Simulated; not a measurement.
## Geometry relaxation, with input and output: Mg6Sn2Si (part 1 of 2)

The run: geometry relaxation of Mg6Sn2Si (P-62m, 9 atoms in the cell). Method and program: DFT, r2SCAN+rVV10, plane waves, PAW, no spin polarisation.

The structure was built on a prototype by a generator; it need not be a known phase. The geometry comes from this level: PBEsol. Figures and captions count atoms from 1; the log counts them from 0 in places.

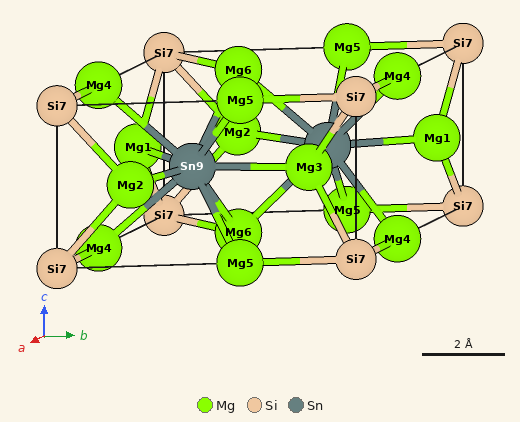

Fig. 1: The starting structure (ball-and-stick view of the cell of the calculation, seen slightly off an axis; atoms are numbered from 1 in the order of the input).

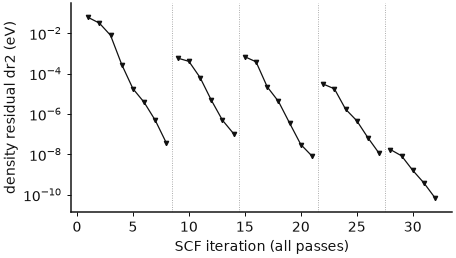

Fig. 2: Convergence of the self-consistent field: density residual dr2 against the SCF iteration. The dotted lines part the SCF passes of the relaxation: geometry steps, rejected trials and re-solves on a re-selected basis. The 5 passes take 5 to 8 iterations each, 32 in all.

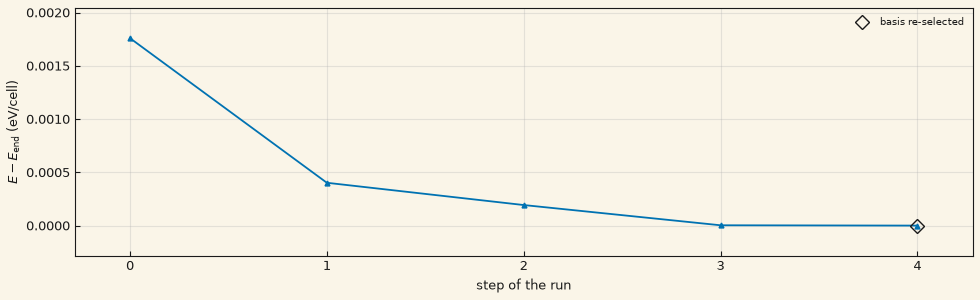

Fig. 3: Progress of the relaxation, step by step (the first geometry is step 0 here and step 1 in the log).

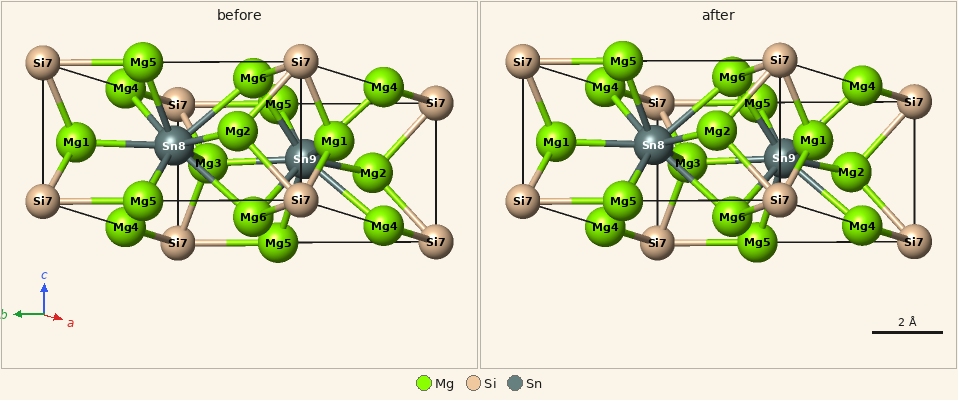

Fig. 4: Before (left) and after (right) the relaxation, at one scale (ball-and-stick view of the cell of the calculation, seen at an oblique angle). After 3 geometry steps the energy has fallen by 1.8 meV per cell of the calculation. Largest force component: 0.01 eV/Å at the start, 0.0051 eV/Å at the end. The pressure goes from 0.00 to −0.02 GPa. The largest moves relative to the cell, 0.006 Å, are those of Mg4, Mg5 and Mg6. Si and Sn stay in place. The volume changes by +0.1 %, with a = b 7.470 → 7.439 Å (−0.4 %), c 4.084 → 4.122 Å (+0.9 %). Distances before and after: Mg1–Sn8 2.874 → 2.862 Å, Mg1–Si7 2.745 → 2.754 Å, Mg4–Si7 2.897 → 2.891 Å. The space group stays P-62m (No. 189). A last SCF at the same geometry on a re-selected plane-wave basis shifts the energy by next to nothing (0.0 meV per cell of the calculation). (Atoms are counted from 1 in the order of the input.)

The input and output of the run follow.

The input:
```yaml
crystal:
  lattice:
    - [7.4696010025, 0.0, 0.0]
    - [-3.7348005012, 6.4688642243, 0.0]
    - [0.0, 0.0, 4.084373801]
  atoms:
    - { symbol: Mg, position: [0.2455433787, 0.0, 0.5] }
    - { symbol: Mg, position: [0.0, 0.2455433787, 0.5] }
    - { symbol: Mg, position: [0.7544566213, 0.7544566213, 0.5] }
    - { symbol: Mg, position: [0.6121971978, 0.0, 0.0] }
    - { symbol: Mg, position: [0.0, 0.6121971978, 0.0] }
    - { symbol: Mg, position: [0.3878028022, 0.3878028022, 0.0] }
    - { symbol: Si, position: [0.0, 0.0, 0.0] }
    - { symbol: Sn, position: [0.3333333333, 0.6666666667, 0.5] }
    - { symbol: Sn, position: [0.6666666667, 0.3333333333, 0.5] }
kpoints:
  mp_grid: { grid: [6, 6, 6] }
hamiltonian:
  xc: r2scan
  dispersion: rvv10
scf:
  occupations: { method: fermi_dirac, width: 0.03 }
relax:
  f_tol: 0.01
  cell: {}
  max_steps: 120
```

Launched with:
```bash
dft run input.yaml --threads 4 --pin off --max-ram 4608MiB --backend cpu --events-out ev --progress --plain --runs-dir out
```

Output:
```
Engine: dft, aarch64-unknown-linux-gnu
Pseudopotentials: kind: paw
Pseudopotential: Mg, paw, valence charge 10, recommended cutoff 500 eV (meta_gga), Mg.paw
Pseudopotential: Si, paw, valence charge 4, recommended cutoff 500 eV (meta_gga), Si.paw
Pseudopotential: Sn, paw, valence charge 14, recommended cutoff 500 eV (meta_gga), Sn.paw
Functional definition: r2SCAN+rVV10
  parameter k0 = 0.174
  parameter k1 = 0.065
  parameter a1 = 4.9479
  exchange = r2scan_x(k0 = k0, k1 = k1, a1 = a1)
  correlation = r2scan_c + rvv10(11.95, 0.0093)
Crystal: 9 atoms, lattice volume = 197.356 Å³
Basis set: ecut = 500 eV, 5049 PW (Γ), exchange–correlation on 256×256×144 points (64 copies of the dense FFT grid, shifted against one another)
Bands: 56, of which v1, the nominal top of the filled ones, is band 46 counted from 1 (45 counted from 0)
Symmetry: 12 space group operations
Space group: P-62m (ITA 189), of the structure as read, at distance tolerance 5.8e-5 Å
k-points: 28 of 216 (time reversal used)
Non-local potential: Mg, projectors of the file, l = 0: 3, l = 1: 2, l = 2: 1
Non-local potential: Si, projectors of the file, l = 0: 2, l = 1: 2, l = 2: 2
Non-local potential: Sn, projectors of the file, l = 0: 2, l = 1: 2, l = 2: 2, l = 3: 2
PAW form: soft (Blöchl's): semilocal exchange-correlation on the pseudo side does not see the compensation charge
rVV10 density: all electrons in the spheres
PAW frozen core: Mg, regenerated for the run's functional (the file was generated under x = pbe(κ = 0.804, μ = 0.2195149727645171), c = pbe(β = 0.06672455060314922))
PAW frozen core: Si, regenerated for the run's functional (the file was generated under x = pbe(κ = 0.804, μ = 0.2195149727645171), c = pbe(β = 0.06672455060314922))
PAW frozen core: Sn, regenerated for the run's functional (the file was generated under x = pbe(κ = 0.804, μ = 0.2195149727645171), c = pbe(β = 0.06672455060314922))
PAW one-centre angular grid: Mg, 302 points (default); XC on 224 Gauss nodes
PAW one-centre angular grid: Si, 302 points (default); XC on 160 Gauss nodes
PAW one-centre angular grid: Sn, 590 points (default); XC on 249 of its mesh's 2787 points in the sphere
Initial density: superposition of atomic densities (neutral atoms: chi_scale 0, normalization atom), corrected by the library's trained network
Initial wavefunctions: pseudopotential atomic-orbital guess
Functional: x = r2scan, c = r2scan + rvv10(b = 11.95, C = 0.0093); τ floored in thin density (d = 2e-4 eV/Å³)
SCF iter   1: F=—  HF=-24269.391060 eV  |F-HF|=—  |Δ(HF+E_count)|=         —  Δρ=6.70e-3  dr2=6.17e-2  dr2_τ=1.35e-2  ethr=1.77e-3  ⟨swp⟩=8.4  Hψ=6709  notcnv=0  defer=9
preconditioner: auto → Kerker (q_TF=auto, 2.402 Å⁻¹)  [metal: Δε(μ)=0.031 eV  Ē_g=6.991 eV  σ=0.030 eV  W_gap=0.24  n_scr=44 (ndim 8)  ℏωp=12.9 eV  f_vac=0.000  D(μ)=2.33/eV (n_scr^D=6)]
SCF iter   2: F=—  HF=-24269.472662 eV  |F-HF|=—  |Δ(HF+E_count)|=   8.16e-2  Δρ=3.32e-3  dr2=3.22e-2  dr2_τ=2.33e-4  ethr=6.71e-5  ⟨swp⟩=2.9  Hψ=3393  notcnv=0  defer=88
SCF iter   3: F=—  HF=-24269.472352 eV  |F-HF|=—  |Δ(HF+E_count)|=   3.10e-4  Δρ=1.23e-3  dr2=7.99e-3  dr2_τ=5.31e-5  ethr=3.50e-5  ⟨swp⟩=2.2  Hψ=2024  notcnv=0  defer=88
SCF iter   4: F=—  HF=-24269.472119 eV  |F-HF|=—  |Δ(HF+E_count)|=   2.33e-4  Δρ=2.74e-4  dr2=2.85e-4  dr2_τ=1.54e-6  ethr=8.68e-6  ⟨swp⟩=2.0  Hψ=1991  notcnv=0  defer=88
SCF iter   5: F=—  HF=-24269.472184 eV  |F-HF|=—  |Δ(HF+E_count)|=   6.47e-5  Δρ=7.41e-5  dr2=1.81e-5  dr2_τ=1.20e-7  ethr=3.10e-7  ⟨swp⟩=3.0  Hψ=2771  notcnv=0  defer=88
SCF iter   6: F=—  HF=-24269.472240 eV  |F-HF|=—  |Δ(HF+E_count)|=   5.58e-5  Δρ=3.00e-5  dr2=3.83e-6  dr2_τ=1.98e-8  ethr=1.97e-8  ⟨swp⟩=2.0  Hψ=2104  notcnv=0  defer=88
SCF iter   7: F=—  HF=-24269.472240 eV  |F-HF|=—  |Δ(HF+E_count)|=   1.91e-7  Δρ=1.07e-5  dr2=4.86e-7  dr2_τ=3.50e-9  ethr=4.17e-9  ⟨swp⟩=2.0  Hψ=2096  notcnv=0  defer=88
SCF iter   8: F=-24269.472240 eV  HF=-24269.472240 eV  |F-HF|=8.53e-9  |Δ(HF+E_count)|=   1.20e-7  Δρ=3.05e-6  dr2=3.56e-8  dr2_τ=3.54e-10  ethr=1.09e-10  ⟨swp⟩=5.0  Hψ=5154  notcnv=0
SCF 1 converged in 8 iterations: F = -24269.472240 eV  dr2 = 3.56e-8
  greatest PAW one-centre occupation: 1.000 electrons in one spin orbital (limit 2), on the Mg atom at site 2 (counted from 0), in its partial waves of l = 0
relax step   1: F+E_penalty+E_count = -24269.47223997 eV  Δ(F+E_penalty+E_count) = +0.000e0 eV  max|allowed force component| = 1.015e-2 eV/Å  Δτ_max = 0.0000 Å  P = -0.001 GPa  Ω = 197.356 Å³  (8 SCF iters, dr2 threshold 1.00e-7 eV, accepted)
Crystal: 9 atoms, lattice volume = 197.337 Å³
rVV10 density: all electrons in the spheres
Initial density: handed on by an earlier stage of this run
Initial wavefunctions: those handed on with the density
iter 1 solved again at ethr=6.47e-7 eV; its pass at ethr=3.10e-3 eV (dr2=5.95e-4 eV) is discarded
SCF iter   1: F=—  HF=-24269.472055 eV  |F-HF|=—  |Δ(HF+E_count)|=         —  Δρ=3.76e-4  dr2=5.93e-4  dr2_τ=6.09e-4  ethr=6.47e-7  ⟨swp⟩=3.0  Hψ=6971  notcnv=0
preconditioner: auto → Kerker (q_TF=auto, 2.402 Å⁻¹)  [metal: Δε(μ)=0.041 eV  Ē_g=6.980 eV  σ=0.030 eV  W_gap=0.33  n_scr=44 (ndim 8)  ℏωp=12.9 eV  f_vac=0.000  D(μ)=2.80/eV (n_scr^D=8)]
SCF iter   2: F=—  HF=-24269.473490 eV  |F-HF|=—  |Δ(HF+E_count)|=   1.43e-3  Δρ=2.99e-4  dr2=4.10e-4  dr2_τ=2.28e-6  ethr=6.45e-7  ⟨swp⟩=2.2  Hψ=2272  notcnv=0
SCF iter   3: F=—  HF=-24269.473535 eV  |F-HF|=—  |Δ(HF+E_count)|=   4.45e-5  Δρ=1.06e-4  dr2=6.46e-5  dr2_τ=8.68e-7  ethr=4.46e-7  ⟨swp⟩=2.0  Hψ=1883  notcnv=0
SCF iter   4: F=—  HF=-24269.473592 eV  |F-HF|=—  |Δ(HF+E_count)|=   5.71e-5  Δρ=4.33e-5  dr2=4.93e-6  dr2_τ=3.14e-8  ethr=7.02e-8  ⟨swp⟩=2.0  Hψ=1902  notcnv=0
SCF iter   5: F=—  HF=-24269.473596 eV  |F-HF|=—  |Δ(HF+E_count)|=   4.12e-6  Δρ=1.13e-5  dr2=4.96e-7  dr2_τ=2.91e-9  ethr=5.36e-9  ⟨swp⟩=2.0  Hψ=2010  notcnv=0
SCF iter   6: F=-24269.473597 eV  HF=-24269.473597 eV  |F-HF|=1.07e-7  |Δ(HF+E_count)|=   7.55e-7  Δρ=5.06e-6  dr2=1.06e-7  dr2_τ=2.59e-10  ethr=1.88e-10  ⟨swp⟩=5.0  Hψ=5143  notcnv=0
SCF 2 converged in 6 iterations: F = -24269.473597 eV  dr2 = 1.06e-7
  greatest PAW one-centre occupation: 1.000 electrons in one spin orbital (limit 2), on the Mg atom at site 0 (counted from 0), in its partial waves of l = 0
relax step   2: F+E_penalty+E_count = -24269.47359675 eV  Δ(F+E_penalty+E_count) = -1.357e-3 eV  max|allowed force component| = 1.792e-2 eV/Å  Δτ_max = 0.0040 Å  P = +0.023 GPa  Ω = 197.337 Å³  energy of the carried Pulay correction = +2.202e-6 eV  (6 SCF iters, dr2 threshold 1.73e-7 eV, accepted)
Crystal: 9 atoms, lattice volume = 197.492 Å³
rVV10 density: all electrons in the spheres
iter 1 solved again at ethr=7.47e-7 eV; its pass at ethr=3.10e-3 eV (dr2=6.87e-4 eV) is discarded
SCF iter   1: F=—  HF=-24269.472795 eV  |F-HF|=—  |Δ(HF+E_count)|=         —  Δρ=3.42e-4  dr2=6.94e-4  dr2_τ=5.99e-4  ethr=7.47e-7  ⟨swp⟩=2.2  Hψ=6918  notcnv=0
preconditioner: auto → Kerker (q_TF=auto, 2.402 Å⁻¹)  [metal: Δε(μ)=0.052 eV  Ē_g=6.978 eV  σ=0.030 eV  W_gap=0.41  n_scr=44 (ndim 8)  ℏωp=12.9 eV  f_vac=0.000  D(μ)=2.66/eV (n_scr^D=8)]
SCF iter   2: F=—  HF=-24269.473794 eV  |F-HF|=—  |Δ(HF+E_count)|=   1.00e-3  Δρ=2.45e-4  dr2=3.89e-4  dr2_τ=9.79e-7  ethr=7.47e-7  ⟨swp⟩=2.0  Hψ=2777  notcnv=0
SCF iter   3: F=—  HF=-24269.473755 eV  |F-HF|=—  |Δ(HF+E_count)|=   3.96e-5  Δρ=6.61e-5  dr2=2.23e-5  dr2_τ=3.26e-7  ethr=4.23e-7  ⟨swp⟩=2.0  Hψ=1822  notcnv=0
SCF iter   4: F=—  HF=-24269.473803 eV  |F-HF|=—  |Δ(HF+E_count)|=   4.84e-5  Δρ=4.38e-5  dr2=4.27e-6  dr2_τ=4.52e-8  ethr=2.42e-8  ⟨swp⟩=2.0  Hψ=1874  notcnv=0
SCF iter   5: F=—  HF=-24269.473806 eV  |F-HF|=—  |Δ(HF+E_count)|=   2.65e-6  Δρ=1.03e-5  dr2=3.56e-7  dr2_τ=1.93e-9  ethr=4.64e-9  ⟨swp⟩=2.0  Hψ=1914  notcnv=0
SCF iter   6: F=—  HF=-24269.473806 eV  |F-HF|=—  |Δ(HF+E_count)|=   4.44e-7  Δρ=2.94e-6  dr2=3.10e-8  dr2_τ=2.04e-10  ethr=3.87e-10  ⟨swp⟩=2.0  Hψ=2448  notcnv=0
SCF iter   7: F=-24269.473806 eV  HF=-24269.473806 eV  |F-HF|=3.95e-9  |Δ(HF+E_count)|=   5.48e-8  Δρ=1.49e-6  dr2=8.29e-9  dr2_τ=5.83e-11  ethr=3.10e-11  ⟨swp⟩=5.0  Hψ=4781  notcnv=0
SCF 3 converged in 7 iterations: F = -24269.473806 eV  dr2 = 8.29e-9
relax step   3: F+E_penalty+E_count = -24269.47380622 eV  Δ(F+E_penalty+E_count) = -2.095e-4 eV  max|allowed force component| = 2.560e-2 eV/Å  Δτ_max = 0.0058 Å  P = -0.012 GPa  Ω = 197.492 Å³  energy of the carried Pulay correction = -1.595e-5 eV  (7 SCF iters, dr2 threshold 2.85e-8 eV, accepted)
Crystal: 9 atoms, lattice volume = 197.525 Å³
rVV10 density: all electrons in the spheres
iter 1 solved again at ethr=3.39e-8 eV; its pass at ethr=3.10e-3 eV (dr2=3.12e-5 eV) is discarded
```

Cost: the r2SCAN+rVV10 relaxation behind this (9 atoms in its input) took 74 s of wall time on 4 threads of Arm Neoverse V1, with a peak memory of 1.2 GiB. The host was shared, so the time is rough. The program was a development build.
